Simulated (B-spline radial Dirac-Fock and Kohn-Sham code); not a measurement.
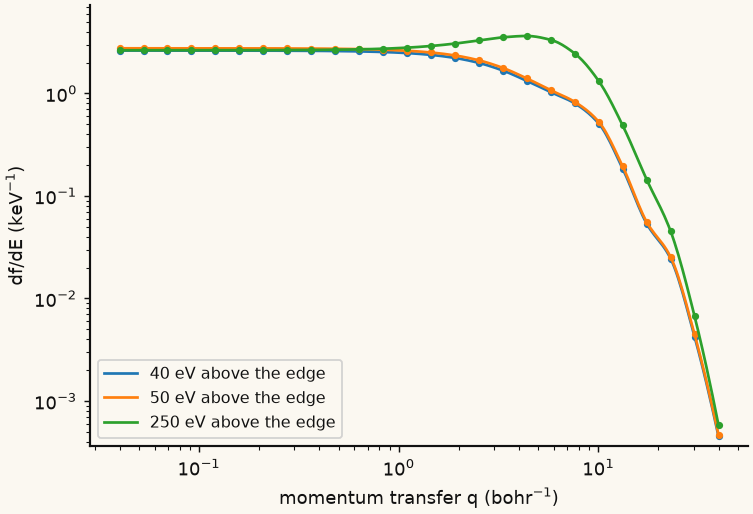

The generalised oscillator strength of one subshell against momentum transfer, at the energies in the key. System: neutral Db, N5 (4d5/2) edge at 1193.3 eV (a computed orbital energy). Level of theory: first Born approximation, a Dirac–Hartree–Slater potential with a Latter tail, continuum alone (no white lines); calculated with a B-spline radial atomic code.

At 250 eV above the edge the optical limit (small q) is 2.64 keV⁻¹; the strength rises to 3.64 keV⁻¹ at q ≈ 4.4 bohr⁻¹ and has dropped to half near q ≈ 8.9 bohr⁻¹. At 40 eV above the edge the optical limit is 2.62 keV⁻¹.
